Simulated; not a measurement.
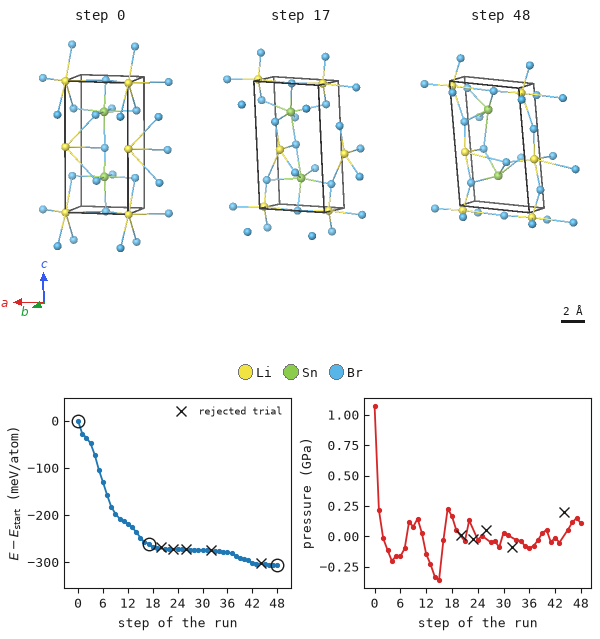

Frames of a relaxation of a crystal of LiSnBr3 (built on the KZnF3-221 type type), marked on the history of the run. Style: ball-and-stick. Shown: the cell of the calculation, reduced to other axes, from a free direction. Lengths and directions refer to the drawn axes.

Case: shaken.

Level of theory: DFT, PBEsol, plane waves, PAW. Set-up: plane-wave cutoff 420 eV; k-point mesh 2 × 4 × 4; occupations fermi dirac; smearing width 0.05 eV; no spin polarisation; cell and atoms relaxed; force threshold 0.01 eV/Å; at most 120 steps.

Question: What happens along the run?

Answer: The run was cut off at its time limit before the relaxation converged, so the last structure is only a point on the way. A Br atom moves most relative to the cell: 2.21 Å roughly along [3 −1 −1]. By element the largest moves are Br 2.21 Å, Li 1.22 Å, Sn 0.66 Å. The volume changes by −13.7 %, with a 5.635 → 6.195 Å (+9.9 %), b 5.724 → 4.800 Å (−16.1 %), c 11.501 → 10.924 Å (−5.0 %), α 89.8° → 88.3°, β 89.5° → 80.7°, γ 89.5° → 87.0°. Among the contacts that change: Br–Sn 2.762 → 4.651 Å, Br–Sn 2.851 → 4.443 Å, Br–Li 4.050 → 2.479 Å, Br–Li 3.964 → 2.529 Å. New near contacts form: Br–Li (3.84 → 2.73 Å), Br–Li (4.02 → 2.63 Å), Br–Li (4.05 → 2.48 Å). Near contacts open: Br–Sn (2.76 → 4.65 Å), Br–Sn (2.85 → 4.44 Å). Among the angles between lasting bonds that change: Br–Sn–Br 96.4° → 85.7°, Br–Sn–Br 93.6° → 84.3°, Br–Sn–Br 89.4° → 83.6°. The space group stays P1 (No. 1). Over 43 accepted moves (48 points after the start) the energy falls by 307 meV per atom. The largest force component goes from 1.8 to 0.085 eV/Å. Pressure: 1.07 GPa at the start and 0.11 GPa at the end. The line search rejected the trial steps at points 20, 23, 26, 32, 44 of the run, counted from 0. The run took 25 min on 2 threads of Intel(R) Xeon(R) Processor @ 2.50GHz (Skylake/Cascade Lake), on a shared host, peak memory 0.83 GiB. From step 0 to 17: a Li atom moves most (2.01 Å), volume −2.8 %, energy −261 meV per atom. From step 17 to 48: a Br atom moves most (1.48 Å), volume −11.2 %, energy −46.1 meV per atom.
